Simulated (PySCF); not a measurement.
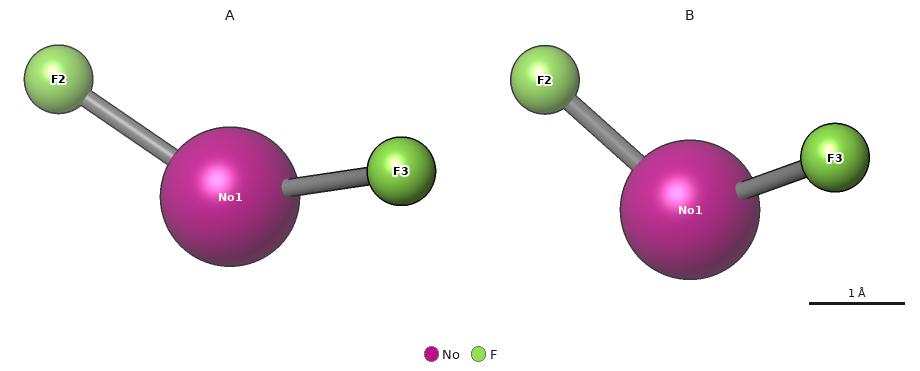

Two geometries of NoF$_{2}$, drawn at one scale. One is the start of a relaxation, the other its converged end. Style: ball-and-stick. Shown at a tilt.

The calculation used RKS PBE0, No Stuttgart RSC 1997 with ECP60, F def2-SVP; non-relativistic Hamiltonian with scalar-relativistic core potentials; density fitting in PySCF 2.14.0. Set-up: symmetry kept (C2v).

### Which one is relaxed?

Structure B is the relaxed one. The energy falls by 34.6 kJ/mol in 5 geometry steps. Largest force component: 1.7 eV/Å at the start, 0.00035 eV/Å at the end. The largest moves after the best rigid fit, 0.32 Å, are those of F2 and F3. By element the largest moves are F 0.32 Å, No 0.17 Å. Among the contacts that change: No1–F2 2.200 → 2.050 Å. Among the angles between lasting bonds that change: F2–No1–F3 131.8° → 112.0°. Cost: 29 s on 2 threads of Arm Neoverse V2 (shared host), peak memory 0.66 GiB.
